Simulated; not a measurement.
BSiNH₄O: several calculations on one system

**1. Relaxation**

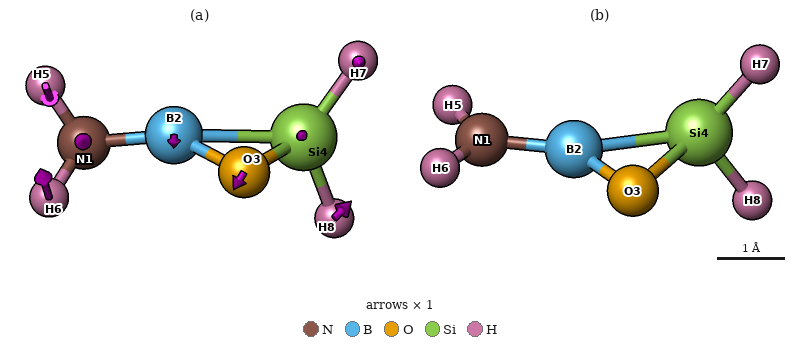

The structure of BSiNH$_{4}$O before (left) and after (right) a relaxation, at one scale. The purple arrows give the displacements, at their true length.

The picture is a ball-and-stick view, seen at a tilt.

The run was meant to prepare an end point of a later path (torsion) calculation, from a guessed geometry; whether the relaxed structure still is that end point isn't judged here.

The calculation used RKS PBE0-D4/6-31G. Set-up: no spin polarisation; force threshold 0.015 eV/Å; at most 40 steps.

> What changed between the two?

Over 7 geometry steps the energy falls by 50.6 kcal/mol. Largest force component: 6.7 eV/Å at the start, 0.0093 eV/Å at the end. The largest moves after the best rigid fit, 0.71 Å, are those of H5 and H6. By element the largest moves are H 0.71 Å, N 0.36 Å, O 0.33 Å, B 0.22 Å, Si 0.17 Å. Among the contacts that change: O3–Si4 1.639 → 1.894 Å, N1–H6 1.084 → 1.009 Å, B2–O3 1.443 → 1.374 Å, Si4–H7 1.432 → 1.501 Å. Among the angles between lasting bonds that change: H7–Si4–H8 124.5° → 110.3°, O3–B2–Si4 54.2° → 66.6°, N1–B2–O3 148.5° → 136.6°. Among other motions, torsion angles change about B2–O3 by about 40°.

**2. Relaxation**

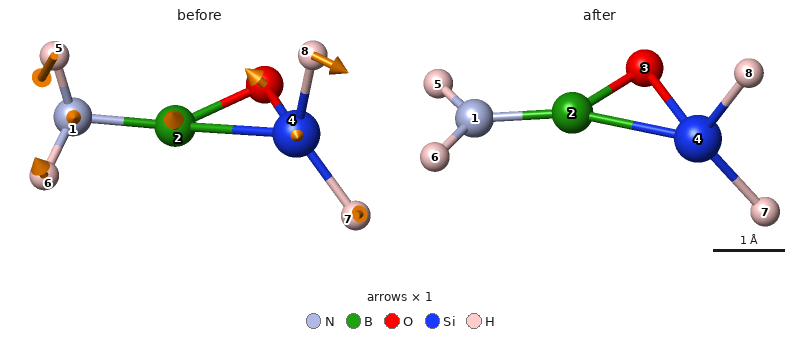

The structure of BSiNH4O before (left) and after (right) a relaxation, at one scale. The orange arrows give the displacements, at their true length.

Style: ball-and-stick. Shown at a tilt.

The run was meant to prepare an end point of a later path (torsion) calculation, from a guessed geometry; whether the relaxed structure still is that end point isn't judged here.

Computed with RKS PBE0-D4/6-31G. Settings: no spin polarisation; force threshold 0.015 eV/Å; at most 40 steps.

> What changed between the two?

The atom that moves furthest after the best rigid fit is H5 (1.16 Å). By element the largest moves are H 1.16 Å, B 0.46 Å, O 0.39 Å, N 0.22 Å, Si 0.17 Å. Near-neighbour distances that change, for instance: O3–Si4 1.639 → 1.895 Å, N1–H6 1.084 → 1.006 Å, Si4–H7 1.432 → 1.501 Å, B2–O3 1.443 → 1.374 Å. Among the angles between lasting bonds that change: H7–Si4–H8 124.5° → 110.4°, O3–B2–Si4 54.2° → 66.7°, B2–N1–H6 110.1° → 122.5°. Among other motions, torsion angles change about B2–O3 by about 40°. Over 9 accepted moves (10 points after the start) the energy falls by 2.285 eV. Largest force component: 5.2 eV/Å at the start, 0.0099 eV/Å at the end. The line search rejected the trial step at point 8 of the run, counted from 0. The run took 47 s on 1 thread of Arm Neoverse N1, on a shared host, peak memory 0.15 GiB.

**3. Path**

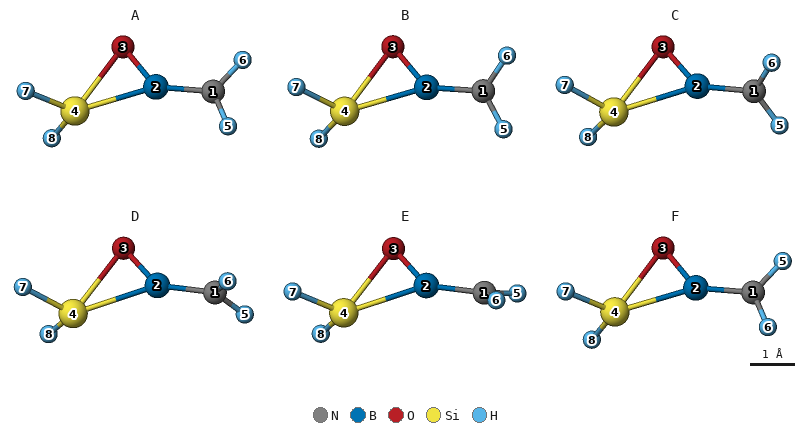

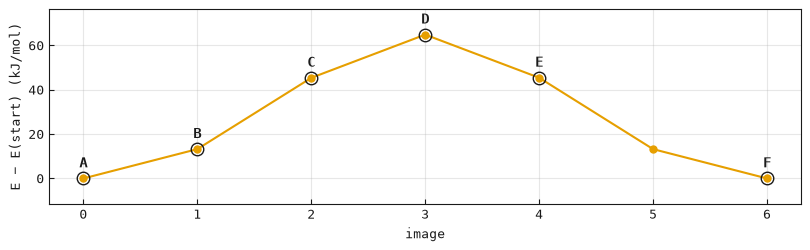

NEB run on BSiNH₄O. Images are numbered from 0 (start) to 6 (end). Frames A to F are images 0, 1, 2, 3, 4, 6. A ball-and-stick model, seen at a tilt.

Level of theory: RKS PBE0-D4/6-31G. Set-up: 5 movable images; climbing image; force threshold 0.05 eV/Å; iteration limit 60; starting path by image-dependent pair potential.

> Describe the mechanism and the energy profile.

The motion is a rotation about the N1–B2 bond by about 180°. No bond forms or breaks between the ends. Among the angles between lasting bonds that change up to the highest image: N1–B2–O3 136.6° → 141.6°, N1–B2–Si4 156.8° → 152.1°. The barrier is about 64.9 kJ/mol in both directions, with image 3 at the top; the ends have the same energy. The band converged in 6 iterations, with a climbing image at the top. At the top, the vibrational analysis gives one imaginary mode (529i cm⁻¹), as a transition state must have.
